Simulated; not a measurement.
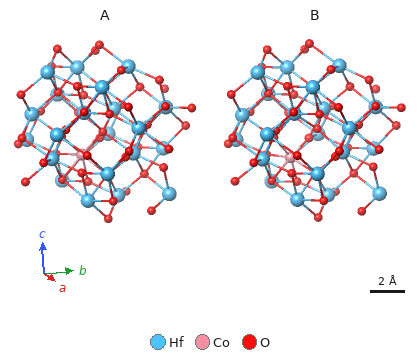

Two geometries of a defect cell of composition Hf31CoO64, drawn at one scale. One is the start of a relaxation, the other its converged end. The picture is a ball-and-stick view of the atoms within 5.8 Å of the atom that moves most (axes of the cell of the calculation (origin shifted)), seen slightly off an axis.

All numbers below come from DFT, PBEsol, PAW, plane waves. Set-up: plane-wave cutoff 420 eV; k-point mesh 1 × 1 × 1; mesh shifted by (0.25, 0.25, 0.25); collinear spin; atoms relaxed in a fixed cell; force threshold 0.03 eV/Å; at most 80 steps.

> Which one is relaxed?

Structure B is the relaxed one. An O atom moves most: 0.34 Å along [1 1 1]. By element the largest moves are O 0.34 Å, Co 0.31 Å, Hf 0.11 Å. The cell doesn't change. Some distances before and after: Co–O 2.164 → 2.771 Å, Co–O 2.143 → 1.843 Å, Co–O 2.081 → 1.817 Å, Hf–O 2.272 → 2.096 Å. Among the angles between lasting bonds that change: O–Co–O 116.0° → 103.5°, O–Co–O 145.6° → 157.5°, Hf–O–Co 108.9° → 120.4°. The energy falls by 1.835 eV per cell of the calculation in 10 geometry steps. Largest force component: 1.6 eV/Å at the start, 0.0057 eV/Å at the end.

The PBEsol relaxation behind this (96 atoms in its input) took 37 s of wall time on one NVIDIA GB300 GPU, with 8 threads of Arm Neoverse V2. The command was `dft run in.yaml --threads 8 --pin off --max-ram 118750MiB --runs-dir r --events-out ev --progress --plain --backend cuda --devices 0,`. The host was shared, and the program was a development build.
